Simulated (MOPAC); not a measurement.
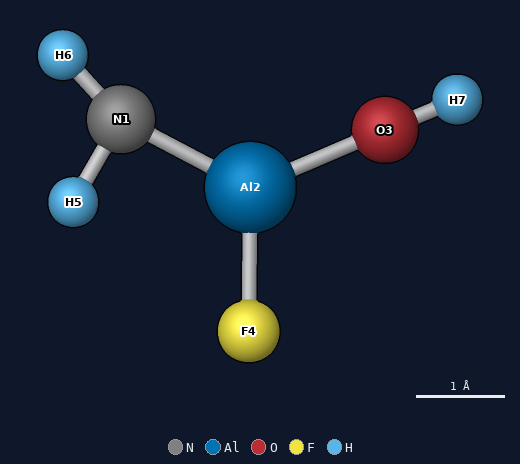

The structure (ball-and-stick view, seen on its broad side; atoms are numbered from 1 in the order of the input). Sticks mark near contacts. Bond lengths as drawn: Al–F 1.64 Å, Al–N 1.67 Å, Al–O 1.68 Å, H–N 0.99 to 1.10 Å and H–O 0.90 Å.

Run report: AlNH3OF, frequency calculation (part 1 of 2)

System: AlNH3OF, SMILES [NH2][Al]([OH])[F].
Method: PM7, closed shell, dispersion built in (MOPAC 23.2.5).

The geometry was optimised with PM7.

**What the program printed**
```
MOPAC v23.2.5
PM7 CALCULATION RESULTS

 *  PM7        - The PM7 Hamiltonian to be used
 *
 *
 *
 *                 CHARGE ON SYSTEM = 0
 *
 *
 *
 *  FORCE      - FORCE CALCULATION SPECIFIED
 *  THREADS=1  - MULTI-THREADING NOT USED
 *  AUX        - OUTPUT AUXILIARY INFORMATION
 *  THERMO     - THERMODYNAMIC QUANTITIES TO BE CALCULATED
PM7 FORCE THERMO CHARGE=0 AUX(PRECISION=9) THREADS=1
 frequencies of AlFH3NO

   ATOM   CHEMICAL          X               Y               Z
  NUMBER   SYMBOL      (ANGSTROMS)     (ANGSTROMS)     (ANGSTROMS)

     1       N         -0.54442600  *   0.93922600  *  -0.53696000  *
     2      Al         -0.09334500  *  -0.52043300  *   0.13616000  *
     3       O          1.37287700  *  -0.95862800  *   0.82390900  *
     4       F         -1.22153300  *  -1.71741200  *   0.14147100  *
     5       H         -1.54742800  *   0.56947600  *  -0.77648800  *
     6       H         -0.48818900  *   1.87668500  *  -0.84211700  *
     7       H          2.15529400  *  -1.19921400  *   1.19328500  *

          CARTESIAN COORDINATES

    NO.       ATOM           X           Y           Z

     1         N         -0.5444      0.9392     -0.5370
     2        Al         -0.0933     -0.5204      0.1362
     3         O          1.3729     -0.9586      0.8239
     4         F         -1.2215     -1.7174      0.1415
     5         H         -1.5474      0.5695     -0.7765
     6         H         -0.4882      1.8767     -0.8421
     7         H          2.1553     -1.1992      1.1933

           Empirical Formula: H3 N O Al F  =     7 atoms

      MOLECULAR POINT GROUP   :   Cs

      RHF CALCULATION, NO. OF DOUBLY OCCUPIED LEVELS = 12

          HEAT OF FORMATION =    -213.458425 KCALS/MOLE

          CARTESIAN COORDINATE DERIVATIVES

   NUMBER  ATOM         X            Y            Z

     1       N     -0.000616    -0.012841    -0.005177
     2      Al     -0.007588     0.008659    -0.005089
     3       O      0.011117    -0.000673    -0.001833
     4       F     -0.000108    -0.013322     0.007946
     5       H     -0.006735     0.011915    -0.007483
     6       H     -0.003493    -0.008356     0.010502
     7       H      0.007423     0.014616     0.001134

 DIPOLE           X         Y         Z       TOTAL
 POINT-CHG.    -2.883     1.629    -0.002     3.312
 HYBRID         0.477    -0.597    -0.001     0.764
 SUM           -2.407     1.031    -0.003     2.618

          GRADIENT NORM =   0.03774

          MOLECULAR WEIGHT =   79.01

          ROTATIONAL CONSTANTS IN CM(-1)

          A =    0.24263678   B =    0.20301440   C =    0.11053210

           PRINCIPAL MOMENTS OF INERTIA IN UNITS OF 10**(-40)*GRAM-CM**2

          A =      115.3690   B =      137.8856   C =      253.2545

          ORIENTATION OF MOLECULE IN FORCE CALCULATION

    NO.       ATOM         X         Y         Z

     1          N      -1.7321    0.0730    0.0000
     2         Al      -0.0626    0.0730    0.0000
     3          O       0.9940    1.3763    0.0000
     4          F       0.6812   -1.3940    0.0001
     5          H      -1.7764   -1.0216   -0.0020
     6          H      -2.6596    0.4120    0.0008
     7          H       1.5646    2.0697    0.0000

    FIRST DERIVATIVES WILL BE USED IN THE CALCULATION OF SECOND DERIVATIVES

          ESTIMATED TIME TO COMPLETE CALCULATION =        0.33 SECONDS

    FOR POINT-GROUP Cs   THERE ARE   2 UNIQUE SYMMETRY FUNCTIONS.

 STEP:   1 TIME =     0.01 SECS, INTEGRAL =      0.01 TIME LEFT: 172799.98
 STEP:   2 TIME =     0.00 SECS, INTEGRAL =      0.01 TIME LEFT: 172799.98
 STEP:   3 TIME =     0.00 SECS, INTEGRAL =      0.02 TIME LEFT: 172799.98
 STEP:   4 TIME =     0.00 SECS, INTEGRAL =      0.02 TIME LEFT: 172799.97
 STEP:   5 TIME =     0.00 SECS, INTEGRAL =      0.02 TIME LEFT: 172799.97
 STEP:   6 TIME =     0.00 SECS, INTEGRAL =      0.03 TIME LEFT: 172799.96
 STEP:   7 TIME =     0.01 SECS, INTEGRAL =      0.04 TIME LEFT: 172799.96
 STEP:   8 TIME =     0.00 SECS, INTEGRAL =      0.04 TIME LEFT: 172799.95
 STEP:   9 TIME =     0.00 SECS, INTEGRAL =      0.04 TIME LEFT: 172799.95
 STEP:  10 TIME =     0.01 SECS, INTEGRAL =      0.05 TIME LEFT: 172799.94
 STEP:  11 TIME =     0.00 SECS, INTEGRAL =      0.05 TIME LEFT: 172799.94
 STEP:  12 TIME =     0.00 SECS, INTEGRAL =      0.06 TIME LEFT: 172799.93
 STEP:  13 TIME =     0.01 SECS, INTEGRAL =      0.07 TIME LEFT: 172799.93
 STEP:  14 TIME =     0.00 SECS, INTEGRAL =      0.07 TIME LEFT: 172799.92
 STEP:  15 TIME =     0.00 SECS, INTEGRAL =      0.07 TIME LEFT: 172799.92
 STEP:  16 TIME =     0.00 SECS, INTEGRAL =      0.08 TIME LEFT: 172799.91
 STEP:  17 TIME =     0.00 SECS, INTEGRAL =      0.08 TIME LEFT: 172799.91
 STEP:  18 TIME =     0.00 SECS, INTEGRAL =      0.09 TIME LEFT: 172799.91
 STEP:  19 TIME =     0.01 SECS, INTEGRAL =      0.09 TIME LEFT: 172799.90
 STEP:  20 TIME =     0.01 SECS, INTEGRAL =      0.10 TIME LEFT: 172799.89
 STEP:  21 TIME =     0.01 SECS, INTEGRAL =      0.11 TIME LEFT: 172799.88

(To convert to Hartree/Bohr^2, multiply by (10^(-21) x N x a0^2)/(4.184 x 627.51) =  0.0642)

           FORCE MATRIX IN MILLIDYNES/ANGSTROM

                  N  1      Al  2       O  3       F  4       H  5       H  6
 ------------------------------------------------------------------------------
     N    1  11.821130
    Al    2   5.659982  12.843007
     O    3   0.793569   5.319275  10.027155
     F    4   0.688745   4.684253   0.710268   5.464322
     H    5   3.153457   1.088464   0.072850   0.222568   3.978853
     H    6   4.141900   0.498264   0.041776   0.007264   0.702156   4.638567
     H    7   0.073461   0.703202   3.818506   0.056935   0.014059   0.011432

                  H  7
 ------------------
     H    7   4.380542

          HEAT OF FORMATION =    -213.458425 KCALS/MOLE

          ZERO POINT ENERGY      23.693 KCAL/MOL

           NORMAL COORDINATE ANALYSIS (Total motion = 1 Angstrom)

   Root No.       1         2         3         4         5         6         7         8

                 1 A"      1 A'      2 A"      2 A'      3 A'      4 A'      3 A"      5 A'

                 222.7     227.9     280.0     281.9     566.5     612.8     634.0     856.3

           1   -0.0000   -0.0635    0.0000   -0.0309   -0.0005    0.0219   -0.0000    0.1405
           2   -0.0000   -0.0496    0.0000    0.1441   -0.0263    0.0552   -0.0000    0.0078
           3    0.0222    0.0000   -0.0517   -0.0000   -0.0000    0.0000    0.0023    0.0000
           4    0.0000   -0.0640   -0.0000   -0.0327    0.0135   -0.0126   -0.0000    0.0402
           5    0.0000    0.0327   -0.0000   -0.0695   -0.0051    0.0020   -0.0000   -0.0680
           6   -0.0779    0.0000    0.0776   -0.0000   -0.0000    0.0000    0.0278   -0.0000
           7   -0.0000    0.0907    0.0000   -0.0595   -0.0390   -0.0340    0.0000   -0.0892
           8   -0.0000   -0.0934    0.0000   -0.0544    0.0400    0.0157    0.0000   -0.0939
           9    0.0443    0.0000   -0.0254    0.0000    0.0000   -0.0000   -0.0823   -0.0000
          10   -0.0000    0.0501    0.0000    0.1320    0.0008    0.0086    0.0000   -0.0990
          11   -0.0000    0.0928    0.0000    0.0184   -0.0036   -0.0313    0.0000    0.1808
          12    0.0211   -0.0000   -0.0473    0.0000    0.0000   -0.0000   -0.0062   -0.0000
          13   -0.0000    0.0344   -0.0000   -0.1432   -0.2036    0.3170   -0.0000    0.1583
          14   -0.0000   -0.0646   -0.0000    0.1404    0.0341   -0.0396    0.0000   -0.0246
          15    0.5863   -0.0000    0.3676   -0.0000   -0.0000    0.0000   -0.0313    0.0000
          16    0.0000   -0.0972    0.0000    0.0094    0.0788   -0.0931    0.0000    0.1316
          17    0.0000   -0.1424    0.0000    0.2542    0.1987   -0.2736    0.0000   -0.0390
          18   -0.0793    0.0000   -0.2890   -0.0000   -0.0000    0.0000   -0.0854    0.0000
          19   -0.0000    0.2734    0.0000   -0.1051    0.3752    0.1859   -0.0000   -0.0371
          20   -0.0000   -0.2439    0.0000   -0.0201   -0.2985   -0.1664   -0.0000   -0.1424
          21    0.1690    0.0000   -0.1413    0.0000    0.0000   -0.0000    0.7647    0.0000

   Root No.       9        10        11        12        13        14        15

                 4 A"      6 A'      7 A'      8 A'      9 A'     10 A'     11 A'

                 866.1    1010.8    1116.8    1640.2    2612.2    2783.7    2861.6

           1    0.0000    0.1125   -0.1745   -0.0547    0.0076   -0.0017   -0.0538
           2    0.0000   -0.0315    0.0206   -0.0193   -0.0507    0.0018    0.0151
           3   -0.0896   -0.0000   -0.0000    0.0000    0.0000   -0.0000   -0.0000
           4   -0.0000   -0.0250    0.1541    0.0077   -0.0087   -0.0016   -0.0004
           5   -0.0000    0.1457    0.0432   -0.0028   -0.0043   -0.0023   -0.0000
           6    0.0206    0.0000    0.0000    0.0000   -0.0000   -0.0000   -0.0000
           7    0.0000   -0.1025   -0.0768   -0.0008    0.0004   -0.0339    0.0020
           8    0.0000   -0.1409   -0.0852   -0.0006    0.0002   -0.0413    0.0023
           9   -0.0081    0.0000   -0.0000   -0.0000   -0.0000   -0.0000   -0.0000
          10    0.0000    0.0370   -0.0064   -0.0027    0.0008   -0.0002    0.0004
          11    0.0000   -0.0711    0.0078    0.0022   -0.0008    0.0010   -0.0005
          12   -0.0030   -0.0000    0.0000   -0.0000    0.0000    0.0000    0.0000
          13   -0.0000   -0.0292   -0.0561    0.4891    0.1796    0.0007   -0.0080
          14   -0.0000    0.0001    0.0749   -0.0968    0.8336   -0.0013    0.0894
          15    0.2035   -0.0000    0.0000    0.0000    0.0001   -0.0000   -0.0000
          16   -0.0000    0.2018   -0.2687    0.1280   -0.0784    0.0431    0.7537
          17   -0.0000    0.2056   -0.2180    0.4089   -0.0082   -0.0171   -0.2949
          18    0.6275   -0.0000   -0.0000    0.0000   -0.0000   -0.0000   -0.0000
          19   -0.0000   -0.1360   -0.0362    0.0014    0.0039    0.5661   -0.0261
          20   -0.0000   -0.0912   -0.0930   -0.0018    0.0046    0.6899   -0.0314
          21    0.0477    0.0000   -0.0000   -0.0000   -0.0001    0.0000   -0.0000

           MASS-WEIGHTED COORDINATE ANALYSIS (NORMAL COORDINATES)

   Root No.       1         2         3         4         5         6         7         8

                 1 A"      1 A'      2 A"      2 A'      3 A'      4 A'      3 A"      5 A'

                 222.7     227.9     280.0     281.9     566.5     612.8     634.0     856.3

           1   -0.0000   -0.2528    0.0000   -0.1144   -0.0030    0.1396   -0.0000    0.4174
           2   -0.0000   -0.1975    0.0000    0.5334   -0.1582    0.3512   -0.0000    0.0232
           3    0.1079    0.0000   -0.2755   -0.0000   -0.0001    0.0001    0.0099    0.0000
           4    0.0000   -0.3536   -0.0000   -0.1681    0.1129   -0.1114   -0.0000    0.1658
           5    0.0000    0.1806   -0.0000   -0.3569   -0.0426    0.0175   -0.0000   -0.2802
           6   -0.5259    0.0000    0.5739   -0.0000   -0.0000    0.0000    0.1693   -0.0000
           7   -0.0000    0.3862    0.0000   -0.2354   -0.2512   -0.2310    0.0000   -0.2831
           8   -0.0000   -0.3977    0.0000   -0.2153    0.2576    0.1069    0.0000   -0.2980
           9    0.2301    0.0000   -0.1449    0.0000    0.0000   -0.0001   -0.3860   -0.0000
          10   -0.0000    0.2322    0.0000    0.5692    0.0054    0.0638    0.0000   -0.3425
          11   -0.0000    0.4302    0.0000    0.0793   -0.0253   -0.2319    0.0000    0.6252
          12    0.1197   -0.0000   -0.2937    0.0000    0.0000   -0.0000   -0.0316   -0.0000
          13   -0.0000    0.0367   -0.0000   -0.1422   -0.3289    0.5410   -0.0000    0.1261
          14   -0.0000   -0.0690   -0.0000    0.1394    0.0550   -0.0676    0.0000   -0.0196
          15    0.7650   -0.0000    0.5254   -0.0000   -0.0000    0.0000   -0.0369    0.0000
          16    0.0000   -0.1038    0.0000    0.0094    0.1272   -0.1589    0.0000    0.1048
          17    0.0000   -0.1521    0.0000    0.2524    0.3209   -0.4669    0.0000   -0.0311
          18   -0.1034    0.0000   -0.4131   -0.0000   -0.0000    0.0000   -0.1005    0.0000
          19   -0.0000    0.2921    0.0000   -0.1043    0.6061    0.3173   -0.0000   -0.0296
          20   -0.0000   -0.2605    0.0000   -0.0200   -0.4822   -0.2841   -0.0000   -0.1135
          21    0.2205    0.0000   -0.2020    0.0000    0.0000   -0.0000    0.8999    0.0000

   Root No.       9        10        11        12        13        14        15

                 4 A"      6 A'      7 A'      8 A'      9 A'     10 A'     11 A'

                 866.1    1010.8    1116.8    1640.2    2612.2    2783.7    2861.6

           1    0.0000    0.3437   -0.5376   -0.2941    0.0323   -0.0069   -0.2383
           2    0.0000   -0.0962    0.0635   -0.1035   -0.2150    0.0074    0.0670
           3   -0.4458   -0.0000   -0.0000    0.0001    0.0000   -0.0000   -0.0001
           4   -0.0000   -0.1062    0.6591    0.0575   -0.0510   -0.0093   -0.0027
           5   -0.0000    0.6179    0.1847   -0.0211   -0.0253   -0.0128   -0.0002
           6    0.1425    0.0000    0.0000    0.0000   -0.0000   -0.0000   -0.0000
           7    0.0000   -0.3346   -0.2528   -0.0047    0.0016   -0.1470    0.0096
           8    0.0000   -0.4603   -0.2806   -0.0032    0.0011   -0.1791    0.0110
           9   -0.0432    0.0000   -0.0000   -0.0000   -0.0002   -0.0000   -0.0000
          10    0.0000    0.1316   -0.0231   -0.0171    0.0040   -0.0010    0.0021
          11    0.0000   -0.2530    0.0278    0.0138   -0.0037    0.0049   -0.0025
          12   -0.0174   -0.0000    0.0000   -0.0001    0.0001    0.0000    0.0001
          13   -0.0000   -0.0239   -0.0463    0.7053    0.2043    0.0007   -0.0095
          14   -0.0000    0.0001    0.0619   -0.1395    0.9485   -0.0014    0.1062
          15    0.2715   -0.0000    0.0000    0.0000    0.0001   -0.0000   -0.0000
          16   -0.0000    0.1654   -0.2220    0.1845   -0.0892    0.0469    0.8955
          17   -0.0000    0.1685   -0.1802    0.5896   -0.0094   -0.0187   -0.3504
          18    0.8373   -0.0000   -0.0000    0.0001   -0.0000   -0.0000   -0.0000
          19   -0.0000   -0.1115   -0.0299    0.0020    0.0044    0.6161   -0.0310
          20   -0.0000   -0.0748   -0.0768   -0.0026    0.0052    0.7509   -0.0373
          21    0.0636    0.0000   -0.0000   -0.0000   -0.0001    0.0000   -0.0000

          DESCRIPTION OF VIBRATIONS

 VIBRATION          1    1A"         ATOM PAIR     ENERGY CONTRIBUTION    RADIAL
 FREQUENCY           222.73         Al2 -- H 5         +27.6% (106.7%)      0.0%
 TRANSITION DIPOLE   0.2892         N 1 -- H 5         +23.5% ( 98.4%)      0.0%
 TRAVEL (Ang.)       0.3506         Al2 -- O 3         +15.8% ( 80.7%)      0.0%
 REDUCED MASS        2.4624         N 1 -- Al2         +13.3% ( 74.1%)      0.0%
 EFFECTIVE MASS     16.5656         Al2 -- F 4         +10.3% ( 65.1%)      0.0%
 FORCE CONSTANT      0.0720

 VIBRATION          2    1A'         ATOM PAIR     ENERGY CONTRIBUTION    RADIAL
 FREQUENCY           227.85         Al2 -- O 3         +21.9% (158.9%)      0.0%
 TRANSITION DIPOLE   0.4237         N 1 -- Al2         +17.2% (140.6%)      6.6%
 TRAVEL (Ang.)       0.2933         Al2 -- H 5         +17.0% (139.9%)     17.6%
 REDUCED MASS        3.4391         N 1 -- H 5         +16.1% (135.9%)     19.6%
 EFFECTIVE MASS     35.7596         N 1 -- H 6         +12.9% (122.1%)     63.7%
 FORCE CONSTANT      0.1052         Al2 -- F 4         +11.9% (116.8%)      0.4%

 VIBRATION          3    2A"         ATOM PAIR     ENERGY CONTRIBUTION    RADIAL
 FREQUENCY           279.96         N 1 -- H 5         +23.1% ( 94.3%)      0.0%
 TRANSITION DIPOLE   1.0577         Al2 -- H 5         +23.0% ( 94.1%)      0.0%
 TRAVEL (Ang.)       0.2716         N 1 -- Al2         +17.7% ( 82.5%)      0.0%
 REDUCED MASS        3.2641         N 1 -- H 6         +14.2% ( 73.9%)      0.0%
 EFFECTIVE MASS     16.9426         Al2 -- O 3         +10.1% ( 62.3%)      0.0%
 FORCE CONSTANT      0.1507

 VIBRATION          4    2A'         ATOM PAIR     ENERGY CONTRIBUTION    RADIAL
 FREQUENCY           281.85         N 1 -- Al2         +22.8% (171.5%)      0.4%
 TRANSITION DIPOLE   1.1053         Al2 -- H 5         +21.7% (167.6%)     33.8%
 TRAVEL (Ang.)       0.2405         N 1 -- H 6         +16.2% (144.8%)     48.0%
 REDUCED MASS        4.1376         N 1 -- H 5         +14.1% (134.9%)     99.9%
 EFFECTIVE MASS     34.5810
 FORCE CONSTANT      0.1937

 VIBRATION          5    3A'         ATOM PAIR     ENERGY CONTRIBUTION    RADIAL
 FREQUENCY           566.46         O 3 -- H 7         +29.4% ( 86.7%)      0.1%
 TRANSITION DIPOLE   1.0058         N 1 -- H 6         +23.2% ( 77.1%)      0.7%
 TRAVEL (Ang.)       0.4208         Al2 -- H 5         +21.7% ( 74.5%)     50.0%
 REDUCED MASS        0.6722         N 1 -- H 5         +20.1% ( 71.7%)     26.3%
 EFFECTIVE MASS      2.9714
 FORCE CONSTANT      0.1271

 VIBRATION          6    4A'         ATOM PAIR     ENERGY CONTRIBUTION    RADIAL
 FREQUENCY           612.81         N 1 -- H 6         +31.5% (115.6%)      0.0%
 TRANSITION DIPOLE   0.9877         Al2 -- H 5         +30.1% (113.0%)     58.7%
 TRAVEL (Ang.)       0.4274         N 1 -- H 5         +24.3% (101.4%)     48.1%
 REDUCED MASS        0.6025         N 1 -- Al2          +5.3% ( 47.4%)     36.1%
 EFFECTIVE MASS      5.8906
 FORCE CONSTANT      0.1333
```

Timing: the MOPAC run behind this (7 atoms in its input) took 0.2 s of wall time on one thread of AMD EPYC 7R13 (Zen 3). Command: `mopac input.mop`. The host was shared with other jobs.
